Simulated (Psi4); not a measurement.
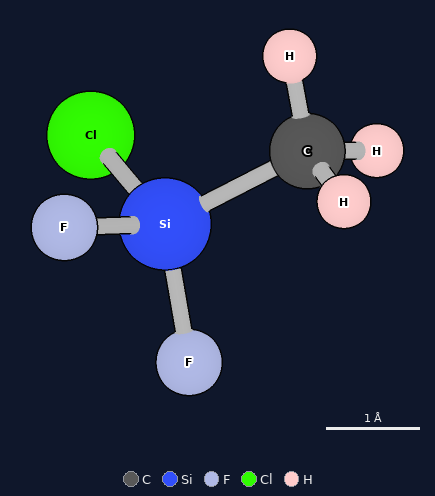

The structure as given in the input (ball-and-stick view, seen at a tilt).

Single-point calculation, with input and output: CH3ClF2Si

- system: CH3ClF2Si
- method: CAM-B3LYP/def2-SVP, RKS (Psi4 1.11)

The geometry comes from this level: PBE0-D4/def2-TZVP.

The input (input.dat):
```
memory 1600 MB

molecule mol {
  0 1
  C     -1.52784357    -0.56502811     0.96791772
  Si     1.30504486     0.28610454    -0.82996771
  F      3.75488581    -0.89251765     0.41403899
  F      1.16444924    -0.78537018    -3.61731375
  Cl     1.81999523     4.07897384    -1.05994738
  H     -1.73306783    -2.61802657     1.03897142
  H     -1.39877528     0.15193398     2.89770604
  H     -3.21026674     0.23583782     0.08333692
  units bohr
  symmetry c1
}

set basis def2-SVP
set reference rks
set puream true
set scf_type pk
set dft_radial_points 99
set dft_spherical_points 590

energy('cam-b3lyp')
```

Machine: 1 thread of Intel Xeon @ 2.90GHz (Ice Lake), 16 GiB of memory available, shared host.

Command:
```bash
psi4 -n 1 input.dat output.dat
```

Output:
```
Psi4 1.11 release

   => Loading Basis Set <=

    Name: DEF2-SVP
    Role: ORBITAL
    Keyword: BASIS

         ---------------------------------------------------------
                                   SCF
                              RKS Reference
                        1 Threads,   1525 MiB Core
         ---------------------------------------------------------

  ==> Geometry <==

    Molecular point group: c1
    Full point group: C1

    Geometry (in Bohr), charge = 0, multiplicity = 1:

       Center              X                  Y                   Z               Mass
    ------------   -----------------  -----------------  -----------------  -----------------
         C           -2.984200188399    -1.511306073012     1.877457204389    12.000000000000
         SI          -0.151311758399    -0.660173423012     0.079571774389    27.976926534650
         F            2.298529191601    -1.838795613012     1.323578474389    18.998403162730
         F           -0.291907378399    -1.731648143012    -2.707774265611    18.998403162730
         CL           0.363638611601     3.132695876988    -0.150407895611    34.968852682000
         H           -3.189424448399    -3.564304533012     1.948510904389     1.007825032230
         H           -2.855131898399    -0.794343983012     3.807245524389     1.007825032230
         H           -4.666623358399    -0.710440143012     0.992876404389     1.007825032230

  Running in c1 symmetry.

  Rotational constants: A =      0.12511  B =      0.08022  C =      0.07680 [cm^-1]
  Rotational constants: A =   3750.73729  B =   2404.86574  C =   2302.36457 [MHz]
  Nuclear repulsion =  314.840916823137604

  Charge       = 0
  Multiplicity = 1
  Electrons    = 58
  Nalpha       = 29
  Nbeta        = 29

  ==> Algorithm <==

  SCF Algorithm Type is PK.
  DIIS enabled.
  MOM disabled.
  Fractional occupation disabled.
  Guess Type is SAD.
  Energy threshold   = 1.00e-06
  Density threshold  = 1.00e-06
  Integral threshold = 1.00e-12

  ==> Primary Basis <==

  Basis Set: DEF2-SVP
    Blend: DEF2-SVP
    Number of shells: 43
    Number of basis functions: 93
    Number of Cartesian functions: 98
    Spherical Harmonics?: true
    Max angular momentum: 2

  ==> DFT Potential <==

   => LibXC <=

    Version 7.1.2

   => Composite Functional: CAM-B3LYP <=

    CAM-B3LYP Hyb-GGA Exchange-Correlation Functional

    Deriv               =              1
    GGA                 =           TRUE
    Meta                =          FALSE

    Exchange Hybrid     =           TRUE
    MP2 Hybrid          =          FALSE

   => Exchange Functionals <=

    0.3500         Becke 88 [omega = 0.3300]
    0.4600   Short-range recipe for B88 functional - erf [omega = 0.3300]

   => Exact (HF) Exchange <=

    0.4600            HF,LR [omega = 0.3300]
    0.1900               HF

   => Correlation Functionals <=

    0.1900   Vosko, Wilk & Nusair (VWN5)
    0.8100   Lee, Yang & Parr

   => LibXC Density Thresholds  <==

    XC_HYB_GGA_XC_CAM_B3LYP:  1.00E-14

   => Molecular Quadrature <=

    Radial Scheme          =       TREUTLER
    Pruning Scheme         =           NONE
    Nuclear Scheme         =       TREUTLER

    Blocking Scheme        =         OCTREE
    BS radius alpha        =              1
    Pruning alpha          =              1
    Radial Points          =             99
    Spherical Points       =            590
    Total Points           =         441310
    Total Blocks           =           3186
    Max Points             =            256
    Max Functions          =             90
    Weights Tolerance      =       1.00E-15

  ==> Integral Setup <==

  Using in-core PK algorithm.
   Calculation information:
      Number of atoms:                   8
      Number of AO shells:              43
      Number of primitives:             87
      Number of atomic orbitals:        98
      Number of basis functions:        93

      Integral cutoff                 1.00e-12
      Number of threads:                 1

  Performing in-core PK
  Using 28665018 doubles for integral storage.
  We computed 385910 shell quartets total.
  Whereas there are 447931 unique shell quartets.

  Computing range-separated integrals for PK
  We computed 385910 wK shell quartets total.
  Whereas there are 447931 wK unique shell quartets.

  ==> DiskJK: Disk-Based J/K Matrices <==

    J tasked:                  Yes
    K tasked:                  Yes
    wK tasked:                 Yes
    Omega:               3.300E-01
    Memory [MiB]:              570
    Schwarz Cutoff:          1E-12

  Cached 50.0% of DFT collocation blocks in 0.414 [GiB].

  Minimum eigenvalue in the overlap matrix is 1.0801313603E-02.
  Reciprocal condition number of the overlap matrix is 2.0685752662E-03.
    Using symmetric orthogonalization.

  ==> Pre-Iterations <==

  SCF Guess: Superposition of Atomic Densities via on-the-fly atomic UHF (no occupation information).

   -------------------------
    Irrep   Nso     Nmo
   -------------------------
     A         93      93
   -------------------------
    Total      93      93
   -------------------------

  ==> Iterations <==

                        Total Energy        Delta E     RMS |[F,P]|

   @RKS iter SAD:  -988.49984431593907   -9.88500e+02   0.00000e+00
   @RKS iter   1:  -988.80870984725038   -3.08866e-01   7.39572e-03 DIIS/ADIIS
   @RKS iter   2:  -988.83319992949077   -2.44901e-02   7.28757e-03 DIIS/ADIIS
   @RKS iter   3:  -989.00721106889773   -1.74011e-01   7.80089e-04 DIIS/ADIIS
   @RKS iter   4:  -989.00904856277782   -1.83749e-03   2.02996e-04 DIIS/ADIIS
   @RKS iter   5:  -989.00919972591350   -1.51163e-04   4.20387e-05 DIIS
   @RKS iter   6:  -989.00920732103748   -7.59512e-06   7.52191e-06 DIIS
   @RKS iter   7:  -989.00920759996586   -2.78928e-07   2.29275e-06 DIIS
   @RKS iter   8:  -989.00920762629391   -2.63281e-08   4.46952e-07 DIIS
  Energy and wave function converged.

  ==> Post-Iterations <==

   Electrons on quadrature grid:
      Ntotal   =   58.0000017888 ; deviation = 1.789e-06

    Orbital Energies [Eh]
    ---------------------

    Doubly Occupied:

       1A   -101.578609     2A    -66.297871     3A    -24.767461
       4A    -24.767394     5A    -10.271712     6A     -9.535650
       7A     -7.302944     8A     -7.296821     9A     -7.296739
      10A     -5.457129    11A     -3.821465    12A     -3.821058
      13A     -3.817138    14A     -1.275678    15A     -1.253616
      16A     -0.921520    17A     -0.805353    18A     -0.639718
      19A     -0.577827    20A     -0.557677    21A     -0.550478
      22A     -0.518450    23A     -0.506108    24A     -0.503172
      25A     -0.485367    26A     -0.483441    27A     -0.427096
      28A     -0.402928    29A     -0.397575

    Virtual:

      30A      0.083282    31A      0.117527    32A      0.125127
      33A      0.135873    34A      0.160245    35A      0.165460
      36A      0.221975    37A      0.239164    38A      0.393788
      39A      0.436588    40A      0.463955    41A      0.473556
      42A      0.476413    43A      0.537792    44A      0.607127
      45A      0.624184    46A      0.631021    47A      0.688636
      48A      0.705064    49A      0.705412    50A      0.721584
      51A      0.799177    52A      0.807439    53A      0.873711
      54A      0.874915    55A      0.903774    56A      0.909160
      57A      0.960411    58A      1.021156    59A      1.041530
      60A      1.043670    61A      1.252574    62A      1.262761
      63A      1.270943    64A      1.309203    65A      1.314827
      66A      1.365958    67A      1.396782    68A      1.446568
      69A      1.557945    70A      1.577506    71A      1.746894
      72A      1.805408    73A      1.806655    74A      1.847805
      75A      1.912708    76A      2.010635    77A      2.016869
      78A      2.291395    79A      2.487595    80A      2.490664
      81A      2.747716    82A      2.958475    83A      2.959507
      84A      3.105278    85A      3.118337    86A      3.125168
      87A      3.127752    88A      3.135113    89A      3.226131
      90A      3.251721    91A      3.349588    92A      3.569256
      93A      3.669311

    Final Occupation by Irrep:
              A
    DOCC [    29 ]
    NA   [    29 ]
    NB   [    29 ]

  @RKS Final Energy:  -989.00920762629391

   => Energetics <=

    Nuclear Repulsion Energy =            314.8409168231376043
    One-Electron Energy =               -1995.0504945683151163
    Two-Electron Energy =                 749.1489895974291358
    DFT Exchange-Correlation Energy =     -57.9486194785455453
    Empirical Dispersion Energy =           0.0000000000000000
    VV10 Nonlocal Energy =                  0.0000000000000000
    Total Energy =                       -989.0092076262939145

Computation Completed

Properties will be evaluated at   0.000000,   0.000000,   0.000000 [a0]

Properties computed using the SCF density matrix

 Multipole Moments:

 ------------------------------------------------------------------------------------
     Multipole            Electronic (a.u.)      Nuclear  (a.u.)        Total (a.u.)
 ------------------------------------------------------------------------------------

 L = 1.  Multiply by 2.5417464519 to convert [e a0] to [Debye]
 Dipole X            :          5.7534901           -6.4932927           -0.7398027
 Dipole Y            :          2.1125368           -2.2575169           -0.1449802
 Dipole Z            :         -3.6413863            4.1126846            0.4712983
 Magnitude           :                                                    0.8890721

 ------------------------------------------------------------------------------------

	total time  =         13 seconds =       0.22 minutes

    Psi4 run time: 0:00:13.94
```

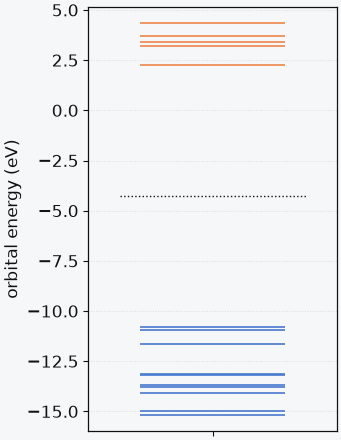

Orbital energies near the frontier; the dotted line parts filled from empty levels, and levels within 0.02 eV of each other stand side by side. Highest filled −10.82 eV, lowest empty 2.27 eV, 13.09 eV apart.

Results in brief:

```tsv
quantity	value
outcome	converged
total energy	−989.009208 hartree
basis functions	93
HOMO	−10.82 eV
LUMO	2.27 eV
dipole moment	2.26 D
wall time	15 s
peak memory	0.88 GiB
```
